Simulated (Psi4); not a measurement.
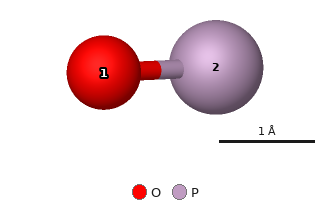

**Figure 1.** The structure as given in the input (ball-and-stick view, seen at an oblique angle; atoms are numbered from 1 in the order of the input). Bond lengths as drawn: O–P 1.46 Å.

## PO: single-point calculation

The run: single-point calculation of PO (Phosphorus monoxide), multiplicity 2, SMILES O=[P]. Method and program: wB97X-D/def2-TZVP, UKS (Psi4 1.11).

The geometry comes from this level: GFN2-xTB.

The input (calc.dat):
```
memory 1600 mb

molecule {
  0 2
  O      0.000000     0.000000     0.000000
  P      0.000000     0.000000     1.455090
  units angstrom
  symmetry c1
}

set basis def2-TZVP
set reference uks
set scf_type df
set basis_guess true

energy_value, wavefunction = energy("wb97x-d", return_wfn=True)
print_variables()
```

Machine: 1 thread of AMD EPYC (Zen 3), 24 GiB of memory available, shared host.

Command:
```bash
psi4 calc.dat calc.out -n 1
```

Output:
```
Psi4 1.11 release

  //>>>>>>>>>>>>>>>>>>>>>>>>>>>>>>>>>>>//
  //    Guess SCF, def2-sv_p_ Basis    //
  //<<<<<<<<<<<<<<<<<<<<<<<<<<<<<<<<<<<//

   => Loading Basis Set <=

    Name: DEF2-SV_P_
    Role: ORBITAL
    Keyword: BASIS

         ---------------------------------------------------------
                           SCF Castup computation                     => WB97X-D: Empirical Dispersion <=

    Chai and Head-Gordon Dispersion Correction

        s6 =       1.000000

         ---------------------------------------------------------
                                   SCF
                              UKS Reference
                        1 Threads,   1525 MiB Core
         ---------------------------------------------------------

  ==> Geometry <==

    Molecular point group: c1
    Full point group: C_inf_v

    Geometry (in Angstrom), charge = 0, multiplicity = 2:

       Center              X                  Y                   Z               Mass
    ------------   -----------------  -----------------  -----------------  -----------------
         O            0.000000000000     0.000000000000    -0.959567409422    15.994914619570
         P            0.000000000000     0.000000000000     0.495522590578    30.973761998420

  Running in c1 symmetry.

  Rotational constants: A = ************  B =      0.75483  C =      0.75483 [cm^-1]
  Rotational constants: A = ************  B =  22629.23788  C =  22629.23788 [MHz]
  Nuclear repulsion =   43.640781862565198

  Charge       = 0
  Multiplicity = 2
  Electrons    = 23
  Nalpha       = 12
  Nbeta        = 11

  ==> Algorithm <==

  SCF Algorithm Type is DF.
  DIIS enabled.
  MOM disabled.
  Fractional occupation disabled.
  Guess Type is SAD.
  Energy threshold   = 1.00e-06
  Density threshold  = 1.00e-06
  Integral threshold = 1.00e-12

  ==> Primary Basis <==

  Basis Set: DEF2-SV_P_
    Blend: DEF2-SV_P_
    Number of shells: 14
    Number of basis functions: 32
    Number of Cartesian functions: 34
    Spherical Harmonics?: true
    Max angular momentum: 2

  ==> DFT Potential <==

   => LibXC <=

    Version 7.1.2

   => Composite Functional: WB97X-D <=

    wB97X-D Hyb-GGA Exchange-Correlation Functional

    Deriv               =              1
    GGA                 =           TRUE
    Meta                =          FALSE

    Exchange Hybrid     =           TRUE
    MP2 Hybrid          =          FALSE

   => Exchange-Correlation Functionals <=

    1.0000   wB97X-D range-separated functional

   => Exact (HF) Exchange <=

    0.7780            HF,LR [omega = 0.2000]
    0.2220               HF

   => LibXC Density Thresholds  <==

    XC_HYB_GGA_XC_WB97X_D:  1.00E-14

   => Molecular Quadrature <=

    Radial Scheme          =       TREUTLER
    Pruning Scheme         =           NONE
    Nuclear Scheme         =       TREUTLER

    Blocking Scheme        =         OCTREE
    BS radius alpha        =              1
    Pruning alpha          =              1
    Radial Points          =             75
    Spherical Points       =            302
    Total Points           =          42224
    Total Blocks           =            384
    Max Points             =            254
    Max Functions          =             32
    Weights Tolerance      =       1.00E-15

   => Loading Basis Set <=

    Name: (DEF2-SV_P_ AUX)
    Role: JKFIT
    Keyword: DF_BASIS_SCF

  ==> Integral Setup <==

  DFHelper Memory: AOs need 0.005 GiB; user supplied 1.082 GiB.
  SCF_SUBTYPE=INCORE selected. In-core MEM_DF algorithm will be used.
  Using in-core AOs.

  ==> MemDFJK: Density-Fitted J/K Matrices <==

    J tasked:                   Yes
    K tasked:                   Yes
    wK tasked:                  Yes
    Omega:                2.000E-01
    Memory [MiB]:              1107
    Algorithm:                 Core
    Schwarz Cutoff:           1E-12
    Mask sparsity (%):       0.1953
    Fitting Condition:        1E-10

   => Auxiliary Basis Set <=

  Basis Set: (DEF2-SV_P_ AUX)
    Blend: DEF2-UNIVERSAL-JKFIT
    Number of shells: 63
    Number of basis functions: 205
    Number of Cartesian functions: 248
    Spherical Harmonics?: true
    Max angular momentum: 4

  Cached 100.0% of DFT collocation blocks in 0.036 [GiB].

  Minimum eigenvalue in the overlap matrix is 2.7166422799E-02.
  Reciprocal condition number of the overlap matrix is 8.5003871793E-03.
    Using symmetric orthogonalization.

  ==> Pre-Iterations <==

  SCF Guess: Superposition of Atomic Densities via on-the-fly atomic UHF (no occupation information).

   -------------------------
    Irrep   Nso     Nmo
   -------------------------
     A         32      32
   -------------------------
    Total      32      32
   -------------------------

  ==> Iterations <==

                           Total Energy        Delta E     RMS |[F,P]|

   @DF-UKS iter SAD:  -415.82078751067462   -4.15821e+02   0.00000e+00
   @DF-UKS iter   1:  -416.19645083215192   -3.75663e-01   1.75175e-02 ADIIS/DIIS
   @DF-UKS iter   2:  -415.88583429578830    3.10617e-01   3.22387e-02 ADIIS/DIIS
   @DF-UKS iter   3:  -416.32587087165922   -4.40037e-01   1.99260e-03 ADIIS/DIIS
   @DF-UKS iter   4:  -416.32727908861608   -1.40822e-03   3.81626e-04 ADIIS/DIIS
   @DF-UKS iter   5:  -416.32735649860149   -7.74100e-05   4.90872e-05 DIIS
   @DF-UKS iter   6:  -416.32735909059420   -2.59199e-06   1.39143e-05 DIIS
   @DF-UKS iter   7:  -416.32735945408530   -3.63491e-07   5.87720e-06 DIIS
   @DF-UKS iter   8:  -416.32735956796103   -1.13876e-07   3.25789e-06 DIIS
   @DF-UKS iter   9:  -416.32735962368611   -5.57251e-08   1.61145e-06 DIIS
   @DF-UKS iter  10:  -416.32735964058685   -1.69007e-08   4.49059e-07 DIIS
  Energy and wave function converged.

  ==> Post-Iterations <==

   Electrons on quadrature grid:
      Nalpha   =   12.0000011303 ; deviation = 1.130e-06
      Nbeta    =   11.0000008539 ; deviation = 8.539e-07
      Ntotal   =   23.0000019842 ; deviation = 1.984e-06

   @Spin Contamination Metric:   2.986618550E-03
   @S^2 Expected:                7.500000000E-01
   @S^2 Observed:                7.529866186E-01
   @S   Expected:                5.000000000E-01
   @S   Observed:                5.000000000E-01

    Orbital Energies [Eh]
    ---------------------

    Alpha Occupied:

       1A    -77.268896     2A    -19.287968     3A     -6.729814
       4A     -4.883182     5A     -4.879492     6A     -4.878188
       7A     -1.123174     8A     -0.640630     9A     -0.500226
      10A     -0.481656    11A     -0.474279    12A     -0.267088

    Alpha Virtual:

      13A     -0.041558    14A      0.132101    15A      0.320410
      16A      0.589819    17A      0.592053    18A      0.592117
      19A      0.592952    20A      0.654938    21A      0.684853
      22A      0.691539    23A      0.907317    24A      1.077155
      25A      1.079259    26A      1.227811    27A      1.276448
      28A      2.679100    29A      2.679538    30A      2.851337
      31A      2.852811    32A      3.392619

    Beta Occupied:

       1A    -77.265823     2A    -19.281014     3A     -6.726884
       4A     -4.881422     5A     -4.876415     6A     -4.869071
       7A     -1.107301     8A     -0.609795     9A     -0.474208
      10A     -0.455388    11A     -0.450578

    Beta Virtual:

      12A     -0.030443    13A     -0.000324    14A      0.142349
      15A      0.326744    16A      0.596073    17A      0.614064
      18A      0.631312    19A      0.631564    20A      0.663467
      21A      0.699251    22A      0.728230    23A      0.915319
      24A      1.083641    25A      1.098974    26A      1.240437
      27A      1.282118    28A      2.700614    29A      2.700644
      30A      2.856298    31A      2.875683    32A      3.403648

    Final Occupation by Irrep:
              A
    DOCC [    11 ]
    SOCC [     1 ]
    NA   [    12 ]
    NB   [    11 ]

  @DF-UKS Final Energy:  -416.32735964058685

   => Energetics <=

    Nuclear Repulsion Energy =             43.6407818625651984
    One-Electron Energy =                -661.7489287991609217
    Two-Electron Energy =                 224.7474391877200617
    DFT Exchange-Correlation Energy =     -22.9666496877541988
    Empirical Dispersion Energy =          -0.0000022039569588
    VV10 Nonlocal Energy =                  0.0000000000000000
    Total Energy =                       -416.3273596405868489

  UHF NO Occupations:
  HONO-2 :   10  A 1.9994470
  HONO-1 :   11  A 1.9991365
  HONO-0 :   12  A 1.0000000
  LUNO+0 :   13  A 0.0008635
  LUNO+1 :   14  A 0.0005530
  LUNO+2 :   15  A 0.0000447
  LUNO+3 :   16  A 0.0000250

Computation Completed

  //>>>>>>>>>>>>>>>>>>>>>>>>>>>>>>>>>>>//
  //              WB97X-D              //
  //<<<<<<<<<<<<<<<<<<<<<<<<<<<<<<<<<<<//

   => Loading Basis Set <=

    Name: DEF2-TZVP
    Role: ORBITAL
    Keyword: BASIS

   => WB97X-D: Empirical Dispersion <=

    Chai and Head-Gordon Dispersion Correction

        s6 =       1.000000

         ---------------------------------------------------------
                                   SCF
                              UKS Reference
                        1 Threads,   1525 MiB Core
         ---------------------------------------------------------

  ==> Geometry <==

    Molecular point group: c1
    Full point group: C_inf_v

    Geometry (in Angstrom), charge = 0, multiplicity = 2:

       Center              X                  Y                   Z               Mass
    ------------   -----------------  -----------------  -----------------  -----------------
         O            0.000000000000     0.000000000000    -0.959567409422    15.994914619570
         P            0.000000000000     0.000000000000     0.495522590578    30.973761998420

  Running in c1 symmetry.

  Rotational constants: A = ************  B =      0.75483  C =      0.75483 [cm^-1]
  Rotational constants: A = ************  B =  22629.23788  C =  22629.23788 [MHz]
  Nuclear repulsion =   43.640781862565198

  Charge       = 0
  Multiplicity = 2
  Electrons    = 23
  Nalpha       = 12
  Nbeta        = 11

  ==> Algorithm <==

  SCF Algorithm Type is DF.
  DIIS enabled.
  MOM disabled.
  Fractional occupation disabled.
  Guess Type is SAD.
  Energy threshold   = 1.00e-06
  Density threshold  = 1.00e-06
  Integral threshold = 1.00e-12

  ==> Primary Basis <==

  Basis Set: DEF2-TZVP
    Blend: DEF2-TZVP
    Number of shells: 24
    Number of basis functions: 68
    Number of Cartesian functions: 78
    Spherical Harmonics?: true
    Max angular momentum: 3

  ==> DFT Potential <==

   => LibXC <=

    Version 7.1.2

   => Composite Functional: WB97X-D <=

    wB97X-D Hyb-GGA Exchange-Correlation Functional

    Deriv               =              1
    GGA                 =           TRUE
    Meta                =          FALSE

    Exchange Hybrid     =           TRUE
    MP2 Hybrid          =          FALSE

   => Exchange-Correlation Functionals <=

    1.0000   wB97X-D range-separated functional

   => Exact (HF) Exchange <=

    0.7780            HF,LR [omega = 0.2000]
    0.2220               HF

   => LibXC Density Thresholds  <==

    XC_HYB_GGA_XC_WB97X_D:  1.00E-14

   => Molecular Quadrature <=

    Radial Scheme          =       TREUTLER
    Pruning Scheme         =           NONE
    Nuclear Scheme         =       TREUTLER

    Blocking Scheme        =         OCTREE
    BS radius alpha        =              1
    Pruning alpha          =              1
    Radial Points          =             75
    Spherical Points       =            302
    Total Points           =          42968
    Total Blocks           =            395
    Max Points             =            254
    Max Functions          =             67
    Weights Tolerance      =       1.00E-15

   => Loading Basis Set <=

    Name: (DEF2-TZVP AUX)
    Role: JKFIT
    Keyword: DF_BASIS_SCF

  Computing basis projection from DEF2-SV_P_ to DEF2-TZVP

  ==> Integral Setup <==

  DFHelper Memory: AOs need 0.022 GiB; user supplied 1.043 GiB.
  SCF_SUBTYPE=INCORE selected. In-core MEM_DF algorithm will be used.
  Using in-core AOs.

  ==> MemDFJK: Density-Fitted J/K Matrices <==

    J tasked:                   Yes
    K tasked:                   Yes
    wK tasked:                  Yes
    Omega:                2.000E-01
    Memory [MiB]:              1067
    Algorithm:                 Core
    Schwarz Cutoff:           1E-12
    Mask sparsity (%):       0.2595
    Fitting Condition:        1E-10

   => Auxiliary Basis Set <=

  Basis Set: (DEF2-TZVP AUX)
    Blend: DEF2-UNIVERSAL-JKFIT
    Number of shells: 63
    Number of basis functions: 205
    Number of Cartesian functions: 248
    Spherical Harmonics?: true
    Max angular momentum: 4

  Cached 100.0% of DFT collocation blocks in 0.075 [GiB].

  Minimum eigenvalue in the overlap matrix is 3.5298932654E-03.
  Reciprocal condition number of the overlap matrix is 8.1468283956E-04.
    Using symmetric orthogonalization.

  ==> Pre-Iterations <==

  SCF Guess: Orbitals guess was supplied from a previous computation.

   -------------------------
    Irrep   Nso     Nmo
   -------------------------
     A         68      68
   -------------------------
    Total      68      68
   -------------------------

  ==> Iterations <==

                           Total Energy        Delta E     RMS |[F,P]|

   @DF-UKS iter   0:  -416.48071838095211   -4.16481e+02   2.23917e-02
   @DF-UKS iter   1:  -416.55077532723902   -7.00569e-02   5.52753e-04 ADIIS/DIIS
   @DF-UKS iter   2:  -416.55145669117428   -6.81364e-04   1.97138e-04 ADIIS/DIIS
   @DF-UKS iter   3:  -416.55152233669287   -6.56455e-05   1.09412e-04 ADIIS/DIIS
   @DF-UKS iter   4:  -416.55153879101624   -1.64543e-05   7.85631e-05 DIIS
   @DF-UKS iter   5:  -416.55155169487682   -1.29039e-05   1.46796e-05 DIIS
   @DF-UKS iter   6:  -416.55155296202162   -1.26714e-06   3.75399e-06 DIIS
   @DF-UKS iter   7:  -416.55155312561959   -1.63598e-07   1.48018e-06 DIIS
   @DF-UKS iter   8:  -416.55155316361555   -3.79960e-08   6.66924e-07 DIIS
  Energy and wave function converged.

  ==> Post-Iterations <==

   Electrons on quadrature grid:
      Nalpha   =   12.0000015650 ; deviation = 1.565e-06
      Nbeta    =   11.0000012127 ; deviation = 1.213e-06
      Ntotal   =   23.0000027777 ; deviation = 2.778e-06

   @Spin Contamination Metric:   4.700859049E-03
   @S^2 Expected:                7.500000000E-01
   @S^2 Observed:                7.547008590E-01
   @S   Expected:                5.000000000E-01
   @S   Observed:                5.000000000E-01

    Orbital Energies [Eh]
    ---------------------

    Alpha Occupied:

       1A    -77.283081     2A    -19.285189     3A     -6.726323
       4A     -4.876085     5A     -4.872652     6A     -4.869079
       7A     -1.135411     8A     -0.649841     9A     -0.503123
      10A     -0.485433    11A     -0.480196    12A     -0.275923

    Alpha Virtual:

      13A     -0.050974    14A      0.094098    15A      0.294543
      16A      0.296108    17A      0.312079    18A      0.318657
      19A      0.321175    20A      0.349493    21A      0.437667
      22A      0.445870    23A      0.525668    24A      0.584766
      25A      0.585821    26A      0.709539    27A      0.879961
      28A      1.251058    29A      1.252641    30A      1.263861
      31A      1.265463    32A      1.266446    33A      1.270094
      34A      1.342819    35A      1.376795    36A      1.377160
      37A      1.491859    38A      1.493365    39A      1.540235
      40A      1.545433    41A      1.599124    42A      1.800169
      43A      1.801183    44A      1.924070    45A      2.235423
      46A      2.235749    47A      2.236887    48A      2.837117
      49A      2.837804    50A      2.953127    51A      3.636030
      52A      5.191573    53A      5.191577    54A      5.259675
      55A      5.259905    56A      5.360973    57A      5.364768
      58A      5.644338    59A      6.331042    60A      6.331741
      61A      6.692561    62A      6.694008    63A      6.936272
      64A      7.285204    65A      7.296207    66A      7.837369
      67A     14.551818    68A     43.408647

    Beta Occupied:

       1A    -77.279588     2A    -19.278913     3A     -6.723379
       4A     -4.874166     5A     -4.867188     6A     -4.861700
       7A     -1.121171     8A     -0.619073     9A     -0.479310
      10A     -0.461327    11A     -0.458330

    Beta Virtual:

      12A     -0.040909    13A     -0.012924    14A      0.101314
      15A      0.297549    16A      0.309089    17A      0.315448
      18A      0.345057    19A      0.348048    20A      0.361197
      21A      0.450155    22A      0.473144    23A      0.528393
      24A      0.585582    25A      0.593225    26A      0.713809
      27A      0.886576    28A      1.265191    29A      1.268289
      30A      1.268702    31A      1.279753    32A      1.279788
      33A      1.280943    34A      1.352111    35A      1.411789
      36A      1.411866    37A      1.497793    38A      1.522970
      39A      1.543560    40A      1.566759    41A      1.608936
      42A      1.816897    43A      1.816948    44A      1.934632
      45A      2.239357    46A      2.240417    47A      2.256169
      48A      2.842539    49A      2.861277    50A      2.962117
      51A      3.640650    52A      5.205835    53A      5.205842
      54A      5.269578    55A      5.269658    56A      5.364250
      57A      5.378992    58A      5.652415    59A      6.354054
      60A      6.354089    61A      6.698236    62A      6.715301
      63A      6.945682    64A      7.289802    65A      7.311650
      66A      7.840804    67A     14.558156    68A     43.414500

    Final Occupation by Irrep:
              A
    DOCC [    11 ]
    SOCC [     1 ]
    NA   [    12 ]
    NB   [    11 ]

  @DF-UKS Final Energy:  -416.55155316361555

   => Energetics <=

    Nuclear Repulsion Energy =             43.6407818625651984
    One-Electron Energy =                -662.1336252423204769
    Two-Electron Energy =                 224.9196239831245805
    DFT Exchange-Correlation Energy =     -22.9783315630278366
    Empirical Dispersion Energy =          -0.0000022039569588
    VV10 Nonlocal Energy =                  0.0000000000000000
    Total Energy =                       -416.5515531636155515

  UHF NO Occupations:
  HONO-2 :   10  A 1.9991908
  HONO-1 :   11  A 1.9985721
  HONO-0 :   12  A 1.0000000
  LUNO+0 :   13  A 0.0014279
  LUNO+1 :   14  A 0.0008092
  LUNO+2 :   15  A 0.0000592
  LUNO+3 :   16  A 0.0000441

Computation Completed

Properties will be evaluated at   0.000000,   0.000000,   0.000000 [a0]

Properties computed using the SCF density matrix

 Multipole Moments:

 ------------------------------------------------------------------------------------
     Multipole            Electronic (a.u.)      Nuclear  (a.u.)        Total (a.u.)
 ------------------------------------------------------------------------------------

 L = 1.  Multiply by 2.5417464519 to convert [e a0] to [Debye]
 Dipole X            :         -0.0000000            0.0000000           -0.0000000
 Dipole Y            :         -0.0000000            0.0000000           -0.0000000
 Dipole Z            :          1.2578102           -0.4605270            0.7972831
 Magnitude           :                                                    0.7972831

 ------------------------------------------------------------------------------------

	total time  =          4 seconds =       0.07 minutes

  Variable Map:
  ----------------------------------------------------------------------------
  "CURRENT ENERGY"                       =>    -416.551553163616
  "CURRENT REFERENCE ENERGY"             =>    -416.551553163616
  "DD SOLVATION ENERGY"                  =>       0.000000000000
  "DFT FUNCTIONAL TOTAL ENERGY"          =>    -416.551550959659
  "DFT TOTAL ENERGY"                     =>    -416.551553163616
  "DFT VV10 ENERGY"                      =>       0.000000000000
  "DFT XC ENERGY"                        =>     -22.978331563028
  "DISPERSION CORRECTION ENERGY"         =>      -0.000002203957
  "GRID ELECTRONS ALPHA"                 =>      12.000001565015
  "GRID ELECTRONS BETA"                  =>      11.000001212683
  "GRID ELECTRONS TOTAL"                 =>      23.000002777698
  "NUCLEAR REPULSION ENERGY"             =>      43.640781862565
  "ONE-ELECTRON ENERGY"                  =>    -662.133625242320
  "PCM POLARIZATION ENERGY"              =>       0.000000000000
  "PE ENERGY"                            =>       0.000000000000
  "SCF ITERATION ENERGY"                 =>    -416.551553163616
  "SCF ITERATIONS"                       =>       8.000000000000
  "SCF TOTAL ENERGY"                     =>    -416.551553163616
  "TWO-ELECTRON ENERGY"                  =>     224.919623983125
  "WB97X-D DISPERSION CORRECTION ENERGY" =>      -0.000002203957
  "XC GRID RADIAL POINTS"                =>      75.000000000000
  "XC GRID SPHERICAL POINTS"             =>     302.000000000000
  "XC GRID TOTAL POINTS"                 =>   42968.000000000000

  Array Variable Map:
  ----------------------------------------------------------------------------
  "CURRENT DIPOLE"                       =>      -0.000000000000 ... 0.797283139102 1 by 3
  "SCF DIPOLE"                           =>      -0.000000000000 ... 0.797283139102 1 by 3
  "SCF TOTAL ENERGIES"                   =>    -416.480718380952 ... -416.551553163616 1 by 9

    Psi4 run time: 0:00:03.51
```

Summary:

```csv
quantity,value
outcome,converged
total energy,−416.551553 hartree
dispersion energy,−0.000002 hartree
basis functions,68
⟨S²⟩,0.755
dipole moment,2.03 D
wall time,4.8 s
peak memory,0.3 GiB
```
